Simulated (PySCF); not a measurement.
NMR shielding calculation of CH9OPSi2

CH9OPSi2, computed with GIAO PBE0/pcSseg-1 NMR shielding, non-relativistic, gas phase (PySCF 2.14.0).

The geometry comes from this level: GFN2-xTB, MD frame at 250 fs, 600 K. It belongs to a series of runs on one base structure; here: MD frame at 250 fs, 600 K. Figures and captions count atoms from 1; the log counts them from 0 in places.

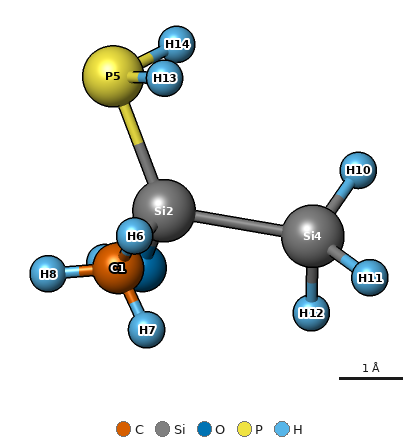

*The structure as given in the input (ball-and-stick view, seen at a tilt; atoms are numbered from 1 in the order of the input).*

### Summary

| quantity | value |
| --- | --- |
| outcome | converged |
| total energy | −1038.548517 hartree |
| HOMO | −7.33 eV |
| LUMO | −0.46 eV |
| dipole moment | 1.32 D |
| isotropic shielding, C | 172.4 ppm |
| isotropic shielding, Si | 324.3 to 450.2 ppm |
| isotropic shielding, O | 272.7 ppm |
| isotropic shielding, P | 583.8 ppm |
| isotropic shielding, H | 27.1 to 32.0 ppm |
| hardware | 1 CPU thread, shared host |
| wall time | 44 s |
| peak memory | 0.73 GiB |

### The input
```
{"job": {"kind": "nmr", "xc": "PBE0", "basis": "pcSseg-1", "pop": false}, "charge": 0, "multiplicity": 1}
C     -0.904400    -0.970500    -1.511300
Si    -0.200600    -0.613800     0.219100
O     -1.341300     0.233500     1.008700
Si     1.342500     1.228300     0.090700
P      0.498200    -2.675900     0.955300
H     -0.158300    -1.473200    -2.135700
H     -1.121500    -0.029300    -1.996400
H     -1.837700    -1.593500    -1.430600
H     -1.955900     0.062400     1.775300
H      2.297600     1.259600     1.270500
H      1.902900     1.933600    -1.085100
H      0.364500     2.363700     0.398200
H      1.387900    -2.496600    -0.041200
H      1.344100    -2.076500     1.933700
```

The first line tells a small driver script what to run in PySCF; the rest is the geometry in Å.

Run as:
```bash
OMP_NUM_THREADS=1 python <driver script> task.json out
```

### The program's output
```
coarse grid: 12624 points
cycle   1  E = -1038.4005796487  dE =  1.091e-01  |g| = 7.576e-01  |ddm| = 3.254e+00
cycle   2  E = -1038.2239861779  dE =  1.766e-01  |g| = 1.211e+00  |ddm| = 1.916e+00
cycle   3  E = -1038.5082402801  dE = -2.843e-01  |g| = 1.188e-01  |ddm| = 1.443e+00
cycle   4  E = -1038.5110317409  dE = -2.791e-03  |g| = 4.608e-02  |ddm| = 1.588e-01
cycle   5  E = -1038.5115593587  dE = -5.276e-04  |g| = 6.953e-03  |ddm| = 4.764e-02
cycle   6  E = -1038.5115726475  dE = -1.329e-05  |g| = 2.047e-03  |ddm| = 1.147e-02
cycle   7  E = -1038.5115735201  dE = -8.726e-07  |g| = 4.398e-04  |ddm| = 3.348e-03
final grid: 106544 points
cycle   8  E = -1038.5485072611  dE = -1.649e-05  |g| = 7.042e-03  |ddm| = 1.880e-02
cycle   9  E = -1038.5484965916  dE =  1.067e-05  |g| = 1.020e-02  |ddm| = 1.407e-02
cycle  10  E = -1038.5485169329  dE = -2.034e-05  |g| = 8.143e-04  |ddm| = 8.856e-03
cycle  11  E = -1038.5485170615  dE = -1.286e-07  |g| = 1.934e-04  |ddm| = 9.609e-04
cycle  12  E = -1038.5485170708  dE = -9.267e-09  |g| = 3.559e-05  |ddm| = 2.509e-04
cycle  13  E = -1038.5485170711  dE = -3.392e-10  |g| = 9.942e-06  |ddm| = 6.112e-05
```

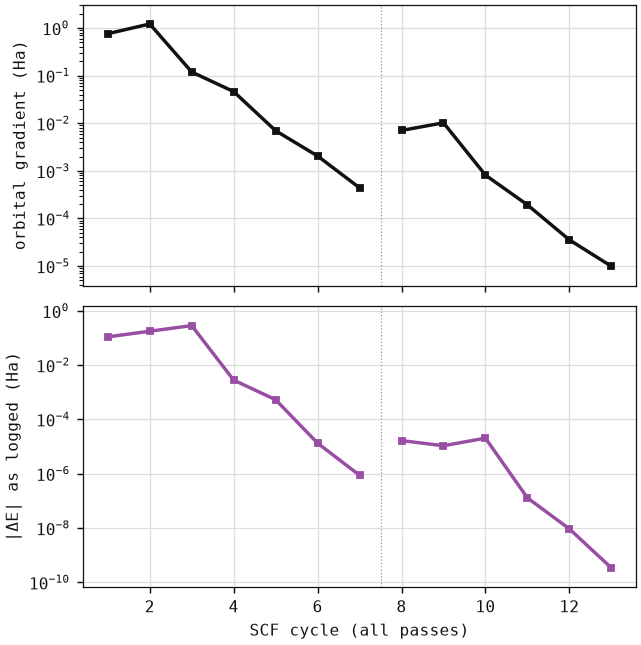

*Convergence of the self-consistent field: orbital gradient and size of the energy change against the SCF cycle. The dotted line marks the change from a coarse to the final integration grid.*

The first 7 cycles use a coarse grid, the final grid takes over at cycle 8, and the field converges after 13 cycles in all.

```
converged SCF energy = -1038.5485170711

GIAO shielding tensors (ppm)
atom      isotropic    diamagn.    paramagn.     s11        s22        s33       span
  0 C      172.425     257.113     -84.687    157.607    173.736    185.933     28.326
  1 Si     324.327     879.229    -554.902    293.188    307.697    372.098     78.910
  2 O      272.662     390.656    -117.994    218.907    283.832    315.249     96.342
  3 Si     450.156     880.455    -430.299    397.783    438.845    513.840    116.057
  4 P      583.794     967.770    -383.977    523.734    597.487    630.160    106.426
  5 H       31.568      31.467       0.102     27.925     29.875     36.906      8.981
  6 H       30.866      32.390      -1.524     26.605     29.216     36.775     10.170
  7 H       30.049      29.226       0.824     26.392     27.807     35.949      9.556
  8 H       27.834      29.494      -1.660     20.954     22.586     39.962     19.008
  9 H       27.566      28.917      -1.351     24.221     25.571     32.905      8.684
 10 H       27.366      29.244      -1.878     24.315     24.930     32.854      8.540
 11 H       27.093      29.482      -2.390     23.676     26.456     31.147      7.471
 12 H       31.961      32.270      -0.308     27.267     29.880     38.737     11.470
 13 H       29.539      30.197      -0.659     24.644     26.888     37.084     12.440
```

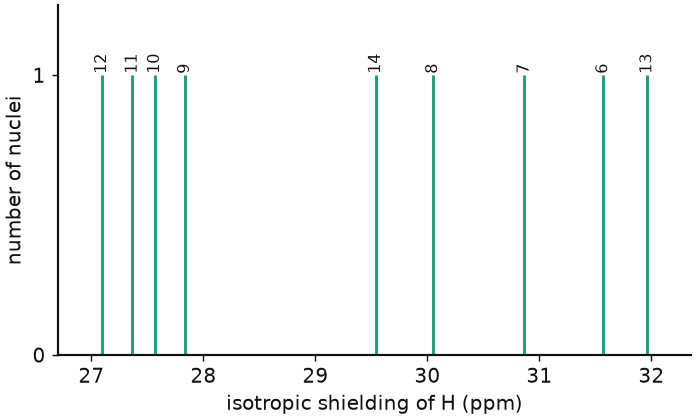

*Isotropic shieldings of the hydrogen nuclei in this fixed geometry, labelled by atom number; shielding grows to the right, so chemical shift grows to the left.*

The least shielded is H12 (27.1 ppm), the most shielded H13 (32.0 ppm).

Hardware used: one thread of Intel Xeon at 2.5 GHz. The machine was shared with other jobs.
